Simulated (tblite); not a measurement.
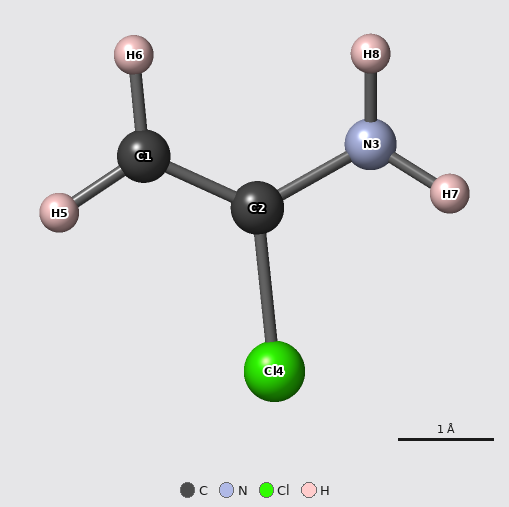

Fig. 1: The input geometry (ball-and-stick view, seen on its broad side; atoms are numbered from 1 in the order of the input). Bond lengths as drawn: C–C 1.33 Å, C–Cl 1.74 Å, C–H 1.07 Å, C–N 1.38 Å and H–N 1.01 Å.

# Geometry relaxation, with input and output: C2H4ClN (part 1 of 2)

System: C2H4ClN, SMILES C=C(N)Cl.
Method: GFN1-xTB, R-SCC (tblite 0.8.0).

The geometry comes from this level: GFN2-xTB.

### The program's output
```
step      energy/Eh       max grad     grad norm
   0    -13.819828174    7.282e-03    1.342e-02
   1    -13.819958161    3.065e-03    6.665e-03
   2    -13.820011209    1.401e-03    3.333e-03
   3    -13.820023854    1.455e-03    3.194e-03
   4    -13.820045258    1.331e-03    2.995e-03
   5    -13.820074386    1.279e-03    2.980e-03
   6    -13.820088014    1.367e-03    2.942e-03
   7    -13.820103178    1.407e-03    2.938e-03
   8    -13.820123037    1.412e-03    3.112e-03
   9    -13.820141858    1.295e-03    2.884e-03
  10    -13.820153584    9.850e-04    1.996e-03
  11    -13.820158492    6.130e-04    1.369e-03
  12    -13.820161441    6.286e-04    1.245e-03
  13    -13.820164446    5.630e-04    1.304e-03
  14    -13.820167438    6.077e-04    1.275e-03
  15    -13.820170020    4.549e-04    1.119e-03
  16    -13.820172063    4.340e-04    9.706e-04
  17    -13.820173604    3.293e-04    8.432e-04
  18    -13.820174663    3.304e-04    7.016e-04
  19    -13.820175423    2.726e-04    6.320e-04
  20    -13.820176175    2.759e-04    6.678e-04
  21    -13.820177038    2.958e-04    6.971e-04
  22    -13.820177757    2.205e-04    5.594e-04
  23    -13.820178136    1.400e-04    3.725e-04
  24    -13.820178341    1.731e-04    3.414e-04
  25    -13.820178587    1.941e-04    4.252e-04
  26    -13.820178975    1.945e-04    5.434e-04
  27    -13.820179546    2.145e-04    6.045e-04
  28    -13.820180074    2.321e-04    5.420e-04
  29    -13.820180547    2.751e-04    5.062e-04
  30    -13.820181076    2.545e-04    6.004e-04
  31    -13.820181836    3.200e-04    7.420e-04
  32    -13.820182713    3.370e-04    7.063e-04
  33    -13.820183270    1.989e-04    4.102e-04
  34    -13.820183442    9.252e-05    2.003e-04
  35    -13.820183500    9.689e-05    1.865e-04
  36    -13.820183572    1.097e-04    2.244e-04
  37    -13.820183685    1.124e-04    2.650e-04
  38    -13.820183830    1.262e-04    2.574e-04
  39    -13.820183925    8.811e-05    2.002e-04
  40    -13.820183989    9.255e-05    1.730e-04
  41    -13.820184043    1.010e-04    1.817e-04
  42    -13.820184110    8.396e-05    1.821e-04
  43    -13.820184164    5.406e-05    1.335e-04
  44    -13.820184187    3.696e-05    7.765e-05
  45    -13.820184196    2.928e-05    6.377e-05
converged: True - Optimization terminated successfully.
final geometry (angstrom)
C      0.111867     1.176930    -0.248673
C     -0.245981    -0.102167    -0.269076
N      0.404109    -1.112147     0.415022
Cl    -1.555699    -0.675100    -1.235285
H     -0.409375     1.918205    -0.831755
H      0.942002     1.513247     0.354969
H     -0.166241    -1.923567     0.592399
H      0.919317    -0.795391     1.222409
E(total): -376.06636674 eV
HOMO -10.8852 eV
LUMO -6.2081 eV, gap 4.6771 eV
Dipole moment: 2.5501 D, components 0.5542 -0.6506 2.4026
Charges: C1=-0.1953 C2=+0.2522 N3=-0.4450 Cl4=-0.1355 H5=+0.0441 H6=+0.0427 H7=+0.2169 H8=+0.2200
```

### Trajectory as extended XYZ (Å, eV, eV/Å), 26 of the 46 frames kept, from step=0 to step=45
```
8
Properties=species:S:1:pos:R:3:forces:R:3 step=0 energy=-376.05668
C     0.1026    1.1867   -0.2461    0.1372  -0.1743   0.1254
C    -0.2424   -0.0942   -0.2499   -0.3745  -0.1734  -0.3058
N     0.3846   -1.1158    0.4259    0.1340  -0.0031   0.0693
Cl   -1.5498   -0.6581   -1.2444    0.1102   0.0042   0.1009
H    -0.3969    1.9075   -0.8617   -0.1262   0.1324  -0.0782
H     0.9129    1.5308    0.3700    0.1688   0.1078   0.0982
H    -0.1753   -1.9334    0.6092   -0.0135   0.1013  -0.0272
H     0.9644   -0.8235    1.1970   -0.0360   0.0051   0.0175
8
Properties=species:S:1:pos:R:3:forces:R:3 step=2 energy=-376.06166
C     0.1048    1.1827   -0.2442    0.0137  -0.0204  -0.0131
C    -0.2498   -0.0981   -0.2562    0.0225  -0.0024  -0.0156
N     0.3868   -1.1156    0.4260    0.0240   0.0257  -0.0528
Cl   -1.5480   -0.6586   -1.2425   -0.0582  -0.0688  -0.0279
H    -0.3993    1.9097   -0.8625    0.0032  -0.0307   0.0721
H     0.9174    1.5334    0.3726    0.0482   0.0093   0.0156
H    -0.1756   -1.9307    0.6086   -0.0138   0.0483  -0.0009
H     0.9637   -0.8228    1.1983   -0.0396   0.0390   0.0226
8
Properties=species:S:1:pos:R:3:forces:R:3 step=4 energy=-376.06259
C     0.1062    1.1812   -0.2441    0.0292   0.0170   0.0005
C    -0.2508   -0.0991   -0.2585    0.0540   0.0238   0.0059
N     0.3884   -1.1148    0.4240    0.0230  -0.0059  -0.0293
Cl   -1.5498   -0.6615   -1.2431   -0.0380  -0.0519  -0.0160
H    -0.3999    1.9091   -0.8597    0.0068  -0.0241   0.0685
H     0.9202    1.5342    0.3736   -0.0122  -0.0346  -0.0286
H    -0.1762   -1.9280    0.6084   -0.0099   0.0345   0.0010
H     0.9618   -0.8210    1.1994   -0.0529   0.0411  -0.0021
8
Properties=species:S:1:pos:R:3:forces:R:3 step=5 energy=-376.06338
C     0.1085    1.1797   -0.2439    0.0223   0.0283   0.0042
C    -0.2508   -0.0998   -0.2610    0.0526   0.0220   0.0066
N     0.3908   -1.1140    0.4212    0.0214  -0.0292  -0.0105
Cl   -1.5525   -0.6659   -1.2440    0.0160  -0.0142   0.0192
H    -0.4004    1.9080   -0.8552   -0.0016   0.0053   0.0466
H     0.9231    1.5344    0.3742   -0.0433  -0.0658  -0.0514
H    -0.1771   -1.9242    0.6082   -0.0106   0.0113   0.0037
H     0.9585   -0.8181    1.2005   -0.0567   0.0422  -0.0184
8
Properties=species:S:1:pos:R:3:forces:R:3 step=7 energy=-376.06417
C     0.1114    1.1784   -0.2438   -0.0217  -0.0006  -0.0127
C    -0.2492   -0.1003   -0.2641    0.0186  -0.0134  -0.0095
N     0.3944   -1.1141    0.4172    0.0150  -0.0310  -0.0048
Cl   -1.5546   -0.6713   -1.2439    0.0723   0.0316   0.0527
H    -0.4013    1.9073   -0.8482   -0.0227   0.0526   0.0057
H     0.9255    1.5321    0.3733   -0.0110  -0.0615  -0.0282
H    -0.1787   -1.9194    0.6082   -0.0125  -0.0150   0.0063
H     0.9524   -0.8128    1.2014   -0.0380   0.0373  -0.0095
8
Properties=species:S:1:pos:R:3:forces:R:3 step=9 energy=-376.06522
C     0.1132    1.1770   -0.2449   -0.0553  -0.0239  -0.0267
C    -0.2454   -0.1014   -0.2680   -0.0166  -0.0438  -0.0198
N     0.3996   -1.1161    0.4119    0.0096  -0.0058   0.0029
Cl   -1.5528   -0.6758   -1.2408    0.0407   0.0372   0.0187
H    -0.4037    1.9098   -0.8392   -0.0355   0.0666  -0.0243
H     0.9277    1.5252    0.3703    0.0566  -0.0209   0.0194
H    -0.1814   -1.9147    0.6086   -0.0008  -0.0220   0.0061
H     0.9426   -0.8040    1.2020    0.0012   0.0126   0.0237
8
Properties=species:S:1:pos:R:3:forces:R:3 step=11 energy=-376.06567
C     0.1120    1.1764   -0.2460   -0.0139   0.0043  -0.0017
C    -0.2439   -0.1030   -0.2697   -0.0027  -0.0055  -0.0055
N     0.4019   -1.1175    0.4105    0.0051   0.0069   0.0116
Cl   -1.5503   -0.6758   -1.2388   -0.0253   0.0035  -0.0315
H    -0.4058    1.9133   -0.8368   -0.0142   0.0196  -0.0026
H     0.9296    1.5210    0.3690    0.0272  -0.0166  -0.0029
H    -0.1823   -1.9141    0.6090    0.0157  -0.0076   0.0044
H     0.9388   -0.8002    1.2028    0.0080  -0.0045   0.0282
8
Properties=species:S:1:pos:R:3:forces:R:3 step=13 energy=-376.06583
C     0.1109    1.1764   -0.2464    0.0107   0.0134   0.0097
C    -0.2439   -0.1036   -0.2703   -0.0008   0.0183   0.0000
N     0.4025   -1.1175    0.4111   -0.0027   0.0111   0.0119
Cl   -1.5508   -0.6753   -1.2399   -0.0178  -0.0028  -0.0234
H    -0.4071    1.9153   -0.8367    0.0054  -0.0116   0.0185
H     0.9313    1.5191    0.3685   -0.0115  -0.0223  -0.0290
H    -0.1816   -1.9146    0.6093    0.0217   0.0008   0.0020
H     0.9386   -0.7998    1.2044   -0.0050  -0.0069   0.0102
8
Properties=species:S:1:pos:R:3:forces:R:3 step=14 energy=-376.06591
C     0.1105    1.1766   -0.2464    0.0118   0.0056   0.0080
C    -0.2439   -0.1037   -0.2710   -0.0073   0.0180   0.0011
N     0.4031   -1.1173    0.4113   -0.0095   0.0149   0.0081
Cl   -1.5515   -0.6753   -1.2410    0.0003   0.0010  -0.0085
H    -0.4078    1.9162   -0.8359    0.0112  -0.0184   0.0224
H     0.9324    1.5175    0.3677   -0.0180  -0.0181  -0.0312
H    -0.1808   -1.9146    0.6096    0.0221   0.0026  -0.0005
H     0.9380   -0.7994    1.2056   -0.0107  -0.0056   0.0006
8
Properties=species:S:1:pos:R:3:forces:R:3 step=16 energy=-376.06604
C     0.1101    1.1766   -0.2465   -0.0007  -0.0140  -0.0034
C    -0.2440   -0.1036   -0.2721   -0.0188  -0.0019   0.0056
N     0.4038   -1.1162    0.4116   -0.0158   0.0150  -0.0011
Cl   -1.5523   -0.6755   -1.2427    0.0223   0.0071   0.0112
H    -0.4087    1.9173   -0.8332    0.0069  -0.0080   0.0105
H     0.9340    1.5140    0.3653    0.0023   0.0009  -0.0104
H    -0.1790   -1.9143    0.6099    0.0143  -0.0025  -0.0065
H     0.9361   -0.7983    1.2077   -0.0107   0.0032  -0.0059
8
Properties=species:S:1:pos:R:3:forces:R:3 step=18 energy=-376.06611
C     0.1100    1.1762   -0.2467   -0.0013  -0.0073  -0.0046
C    -0.2449   -0.1035   -0.2723   -0.0107  -0.0063   0.0116
N     0.4034   -1.1151    0.4118   -0.0063   0.0000   0.0001
Cl   -1.5518   -0.6753   -1.2432    0.0052  -0.0008   0.0030
H    -0.4089    1.9175   -0.8314   -0.0024   0.0048  -0.0040
H     0.9349    1.5121    0.3634    0.0170   0.0092   0.0053
H    -0.1773   -1.9143    0.6098    0.0029  -0.0118  -0.0097
H     0.9346   -0.7976    1.2086   -0.0044   0.0123  -0.0017
8
Properties=species:S:1:pos:R:3:forces:R:3 step=20 energy=-376.06615
C     0.1099    1.1757   -0.2468    0.0078   0.0094   0.0032
C    -0.2460   -0.1036   -0.2717    0.0027   0.0054   0.0091
N     0.4027   -1.1145    0.4122    0.0028  -0.0100   0.0052
Cl   -1.5513   -0.6751   -1.2434   -0.0126  -0.0082  -0.0054
H    -0.4089    1.9177   -0.8309   -0.0017   0.0021  -0.0045
H     0.9359    1.5118    0.3626    0.0054   0.0033   0.0000
H    -0.1761   -1.9152    0.6092   -0.0016  -0.0142  -0.0088
H     0.9339   -0.7969    1.2088   -0.0029   0.0122   0.0012
8
Properties=species:S:1:pos:R:3:forces:R:3 step=22 energy=-376.06619
C     0.1103    1.1756   -0.2469    0.0062   0.0111   0.0066
C    -0.2472   -0.1035   -0.2706    0.0090   0.0086  -0.0037
N     0.4021   -1.1142    0.4128    0.0034  -0.0052   0.0046
Cl   -1.5514   -0.6753   -1.2439   -0.0113  -0.0046   0.0011
H    -0.4092    1.9181   -0.8304    0.0034  -0.0037  -0.0010
H     0.9375    1.5114    0.3616   -0.0073  -0.0015  -0.0058
H    -0.1748   -1.9168    0.6080    0.0007  -0.0072  -0.0059
H     0.9327   -0.7953    1.2093   -0.0041   0.0025   0.0040
8
Properties=species:S:1:pos:R:3:forces:R:3 step=23 energy=-376.06621
C     0.1104    1.1758   -0.2468    0.0007   0.0043   0.0040
C    -0.2473   -0.1034   -0.2704    0.0067   0.0030  -0.0072
N     0.4021   -1.1143    0.4129    0.0008   0.0004   0.0019
Cl   -1.5517   -0.6755   -1.2439   -0.0051  -0.0003   0.0064
H    -0.4092    1.9182   -0.8301    0.0039  -0.0029  -0.0013
H     0.9379    1.5112    0.3613   -0.0051   0.0002  -0.0034
H    -0.1745   -1.9173    0.6076    0.0027  -0.0031  -0.0052
H     0.9322   -0.7946    1.2095   -0.0046  -0.0016   0.0049
8
Properties=species:S:1:pos:R:3:forces:R:3 step=25 energy=-376.06622
C     0.1105    1.1759   -0.2467   -0.0061  -0.0061  -0.0022
C    -0.2470   -0.1032   -0.2707    0.0010  -0.0061  -0.0052
N     0.4022   -1.1143    0.4130   -0.0016   0.0055  -0.0018
Cl   -1.5520   -0.6758   -1.2437    0.0019   0.0041   0.0100
H    -0.4091    1.9182   -0.8299    0.0019   0.0012  -0.0037
H     0.9382    1.5110    0.3609    0.0028   0.0042   0.0028
H    -0.1741   -1.9178    0.6070    0.0048   0.0017  -0.0054
H     0.9314   -0.7941    1.2100   -0.0046  -0.0046   0.0054
8
Properties=species:S:1:pos:R:3:forces:R:3 step=27 energy=-376.06624
C     0.1105    1.1761   -0.2464   -0.0060  -0.0110  -0.0098
C    -0.2465   -0.1032   -0.2713   -0.0059  -0.0098   0.0063
N     0.4021   -1.1139    0.4134    0.0023   0.0049  -0.0051
Cl   -1.5529   -0.6759   -1.2424    0.0041   0.0055   0.0068
H    -0.4087    1.9182   -0.8300   -0.0019   0.0053  -0.0061
H     0.9387    1.5111    0.3601    0.0070   0.0049   0.0073
H    -0.1728   -1.9190    0.6051    0.0047   0.0069  -0.0055
H     0.9296   -0.7935    1.2114   -0.0043  -0.0066   0.0060
8
Properties=species:S:1:pos:R:3:forces:R:3 step=29 energy=-376.06627
C     0.1104    1.1761   -0.2464    0.0051  -0.0002  -0.0093
C    -0.2465   -0.1033   -0.2715   -0.0063   0.0023   0.0141
N     0.4019   -1.1132    0.4140    0.0108  -0.0027  -0.0042
Cl   -1.5538   -0.6756   -1.2407   -0.0014   0.0013  -0.0008
H    -0.4081    1.9183   -0.8306   -0.0026   0.0016  -0.0033
H     0.9395    1.5115    0.3594   -0.0030  -0.0019   0.0010
H    -0.1708   -1.9205    0.6025    0.0007   0.0056  -0.0042
H     0.9275   -0.7932    1.2132   -0.0032  -0.0061   0.0066
```

Cost: the tblite run behind this (8 atoms in its input) needed 1.6 s of wall time on one thread of Intel Xeon at 2.7 GHz. The host was shared with other jobs.
